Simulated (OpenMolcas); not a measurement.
# C3H6O2 (propionic acid) at MP2/def2-SVP

What is the energy change on altering one bond length of C3H6O2 (propionic acid) at MP2/def2-SVP? 

The results are computed with OpenMolcas 26.06.

## (1) The structure to begin with

C3H6O2 has 11 atoms, charge 0, and is taken as a singlet. SMILES: `CCC(=O)O`. Geometry: relaxed at GFN2-xTB. This is one conformer, not always the lowest.

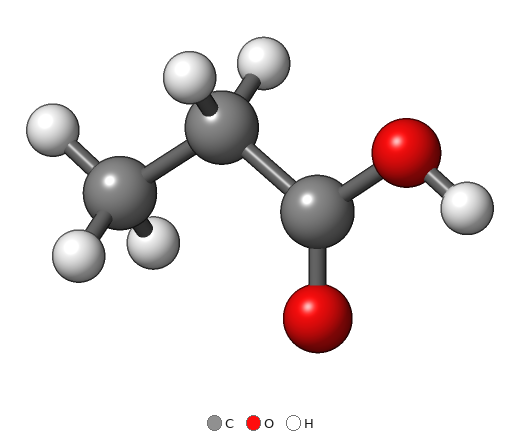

Viewed from a chosen angle; carbon grey, oxygen red, hydrogen white.

## (2) Energy and forces at MP2/def2-SVP

Contents of mol.xyz:

```xyz
11

C     -0.784460     1.130890     0.550180
C      0.348940     0.117770     0.485910
C      0.225970    -0.792170    -0.709560
O     -0.638220    -0.759470    -1.540930
O      1.229310    -1.683930    -0.750910
H     -1.741980     0.621630     0.619240
H     -0.793990     1.742950    -0.348060
H     -0.665230     1.777020     1.415980
H      1.318680     0.616590     0.423750
H      0.365480    -0.510430     1.379360
H      1.135500    -2.260860    -1.524970
```

Contents of job.inp:

```
&GATEWAY
 BASLIB = $CurrDir
 COORD = mol.xyz
 BASIS = def2-SVP
 GROUP = NoSym

&SEWARD

&SCF
 PRORBITALS = 1 1

&MBPT2
 FROZEN = 5
 GRDT

&ALASKA
```

The basis set def2-SVP is read from a file made from the Basis Set Exchange's data (not shown).

The run is started by

```bash
$ export MOLCAS_MEM=1860
$ pymolcas job.inp > job.log
```

What it wrote (excerpt; [...] marks lines left out):

```text
--- Start Module: gateway ---
[...]
--- Stop Module: gateway /rc=_RC_ALL_IS_WELL_ ---
[...]
      Basis functions          100
[...]
       Convergence after  12 Iterations
[...]
::    Total SCF energy                               -266.6484108109
[...]
      Total spin, S                                     0.0000000000
[...]
      Total electronic charge=   40.000000
      Total            charge=   -0.000000
[...]
--- Start Module: mbpt2 ---
[...]
WARNING!
Default frozen orbitals as non valence orbitals is overwritten by user input.
Default values:   5
[...]
       Reference weight ( Cref**2 )         =        0.81254
::    Total MBPT2 energy                             -267.4269900884
[...]
      Dipole Moment (debye):
      Origin of the operator (angstrom)=    0.0885   -0.4268   -0.4155
                   X=  1.1006E+00               Y= -2.6668E-01               Z=  7.9256E-01           Total=  1.3822E+00
      Quadrupole Moment (debye*angstrom):
[...]
      Total MBPT2 calculations                           7.75      9.70
--- Stop Module: mbpt2 /rc=_RC_ALL_IS_WELL_ ---
[...]
--- Start Module: alaska ---
[...]
 *              Molecular gradients               *
 **************************************************
  Irreducible representation: a
 ------------------------------------------------------------------------------------------
                              X                       Y                       Z
 ------------------------------------------------------------------------------------------
  C1               -7.21028991886286E-03    6.26015859568874E-03    5.93066876585446E-04
  C2                8.72219096946747E-03   -3.29734060203402E-03    4.63250553909056E-03
  C3               -8.38752293701406E-03    4.07371082444907E-03   -3.57783931635058E-03
  O4                1.54310897019965E-02   -3.71285659418263E-03    1.11210297347419E-02
  O5               -1.38248152635434E-02    5.00796827705408E-03   -8.05327115234045E-03
  H6                7.10437140625686E-03    2.62894077000131E-03   -3.30236080242075E-04
  H7                9.44980280907559E-04   -4.53141872943430E-03    5.73726882187753E-03
  H8               -2.65880537538565E-04   -4.87219539648676E-03   -5.99741553219690E-03
[...]
--- Stop Module: alaska /rc=_RC_ALL_IS_WELL_ ---
[...]
```

It took 22 s on 1 thread of Arm Neoverse V2, shared host; peak memory 0.71 GiB.

## (3) The distorted shape, same level

Contents of mol.xyz:

```xyz
11

C     -1.269309     0.881491     0.581259
C     -0.135909    -0.131629     0.516989
C     -0.258879    -1.041569    -0.678481
O     -1.123069    -1.008869    -1.509851
O      0.744461    -1.933329    -0.719831
H     -2.226829     0.372231     0.650319
H     -1.278839     1.493551    -0.316981
H     -1.150079     1.527621     1.447059
H      1.318680     0.616590     0.423750
H     -0.119369    -0.759829     1.410439
H      0.650651    -2.510259    -1.493891
```

Contents of job.inp:

```
&GATEWAY
 BasLib=$CurrDir
 Coord=mol.xyz
 Basis=def2-SVP
 Group=NoSym

&SEWARD

&SCF
 PrOrbitals=1 1

&MBPT2
 Frozen=5
 Grdt

&ALASKA
```

The basis set def2-SVP is read from a file made from the Basis Set Exchange's data (not shown).

The run is started by

```bash
$ export MOLCAS_MEM=1860
$ pymolcas job.inp > job.log
```

What it wrote (excerpt; [...] marks lines left out):

```text
--- Start Module: gateway ---
[...]
--- Stop Module: gateway /rc=_RC_ALL_IS_WELL_ ---
[...]
      Basis functions          100
[...]
       Convergence after  12 Iterations
[...]
::    Total SCF energy                               -266.5653160207
[...]
      Total spin, S                                     0.0000000000
[...]
      Total electronic charge=   40.000000
      Total            charge=   -0.000000
[...]
--- Start Module: mbpt2 ---
[...]
WARNING!
Default frozen orbitals as non valence orbitals is overwritten by user input.
Default values:   5
[...]
       Reference weight ( Cref**2 )         =        0.80456
::    Total MBPT2 energy                             -267.3511763514
[...]
      Dipole Moment (debye):
      Origin of the operator (angstrom)=   -0.3897   -0.6728   -0.3848
                   X=  7.1974E-01               Y= -3.6558E-01               Z=  7.6628E-01           Total=  1.1130E+00
      Quadrupole Moment (debye*angstrom):
[...]
      Total MBPT2 calculations                           7.75      9.69
--- Stop Module: mbpt2 /rc=_RC_ALL_IS_WELL_ ---
[...]
--- Start Module: alaska ---
[...]
 *              Molecular gradients               *
 **************************************************
  Irreducible representation: a
 ------------------------------------------------------------------------------------------
                              X                       Y                       Z
 ------------------------------------------------------------------------------------------
  C1               -1.67645083485501E-02    1.64144920506004E-03    1.26929633491590E-03
  C2               -5.37224524075492E-02   -4.03489361340585E-02    1.09047333655425E-02
  C3               -2.11131758605014E-02    1.17540387916981E-03   -2.09723846169574E-03
  O4                1.75920259588231E-02   -4.95991300093324E-03    1.00453721852780E-02
  O5               -1.21569834988904E-02    5.59276738237102E-03   -8.18376061455606E-03
  H6                6.67905689535342E-03    5.29268560525509E-03   -4.61025288083672E-04
  H7                1.39822320792909E-03   -4.41326921353147E-03    5.57647899357017E-03
  H8                5.20844748145011E-05   -4.71799338062562E-03   -5.86005838884285E-03
[...]
--- Stop Module: alaska /rc=_RC_ALL_IS_WELL_ ---
[...]
```

It took 22 s on 1 thread of Arm Neoverse V2, shared host; peak memory 0.71 GiB.

## (4) Summary of results

At MP2/def2-SVP, 5 core orbitals frozen:

| quantity | value |
| --- | --- |
| first shape: total energy | -267.42699 Eh |
| first shape: dipole moment (mean-field density) | 1.78 D |
| first shape: HOMO energy (Hartree–Fock orbitals) | -12.29 eV |
| first shape: LUMO energy (Hartree–Fock orbitals) | 4.76 eV |
| first shape: HOMO–LUMO gap (Hartree–Fock orbitals) | 17.05 eV |
| first shape: correlation energy (5 core orbitals frozen) | -778.6 mEh |
| first shape: largest force on an atom | 0.997 eV/Å |
| distorted shape: total energy | -267.35118 Eh |
| distorted shape: dipole moment (mean-field density) | 1.43 D |
| distorted shape: HOMO energy (Hartree–Fock orbitals) | -11.65 eV |
| distorted shape: LUMO energy (Hartree–Fock orbitals) | 2.78 eV |
| distorted shape: HOMO–LUMO gap (Hartree–Fock orbitals) | 14.43 eV |
| distorted shape: correlation energy (5 core orbitals frozen) | -785.9 mEh |
| distorted shape: largest force on an atom | 4.817 eV/Å |
| energy change with the C2–H9 bond stretched from 1.092 to 1.638 Å | 2.063 eV |

What this shows: With the C2–H9 bond stretched from 1.092 to 1.638 Å the energy rises by 2.06 eV (48 kcal/mol). The first shape isn't relaxed at this level, so the change isn't measured from a minimum. The largest force (first shape) is 1.00 eV/Å: the shape isn't a stationary point for this species at this level. Mulliken charges (first shape) of the mean-field density run from -0.39 on O4 to +0.44 on C3.
